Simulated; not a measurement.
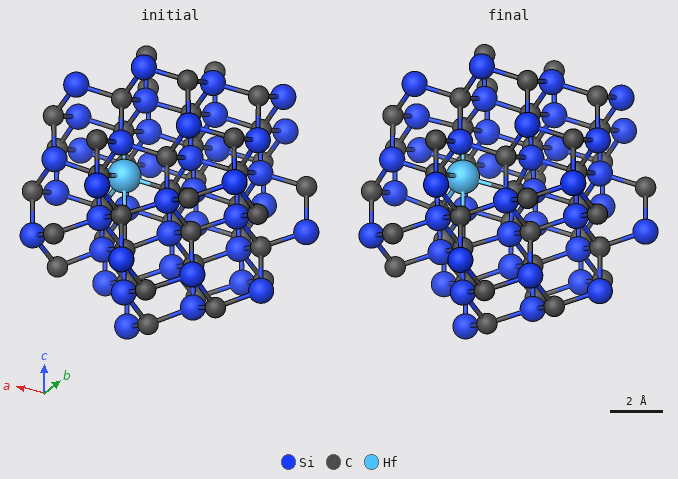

The structure of a defect cell of composition Si127C128Hf before (left) and after (right) a relaxation, at one scale.

A ball-and-stick model of the atoms within 5.8 Å of the atom that moves most (axes of the cell of the calculation (origin shifted)), seen from a free direction.

Method: DFT, PBEsol, PAW, plane waves. (plane-wave cutoff 420 eV; k-point mesh 1 × 1 × 1; mesh shifted by (0.25, 0.25, 0.25); no spin polarisation; atoms relaxed in a fixed cell; force threshold 0.03 eV/Å; at most 80 steps)

> What changed between the two?

Over 5 geometry steps the energy falls by 5.961 eV per cell of the calculation. The largest force component goes from 5.3 to 0.012 eV/Å. The largest moves, 0.21 Å, are those of C atoms. Largest moves by element: C 0.21 Å, Si 0.10 Å, Hf 0.04 Å. The cell doesn't change. Near-neighbour distances that change, for instance: C–Hf 1.879 → 2.088 Å, C–Hf 1.923 → 2.111 Å, C–Hf 1.925 → 2.091 Å, C–Hf 3.153 → 3.035 Å. Among the angles between lasting bonds that change: Si–C–Si 105.0° → 111.9°, Si–C–Si 108.1° → 114.5°, C–Si–C 110.1° → 103.9°.

Timing: the PBEsol relaxation behind this (256 atoms in its input) took 28 s of wall time on one NVIDIA GB300 GPU, with 8 threads of Arm Neoverse V2. Command: `dft run in.yaml --threads 8 --pin off --max-ram 118750MiB --runs-dir r --events-out ev --progress --plain --backend cuda --devices 0,`. The host was shared, and the program was a development build.
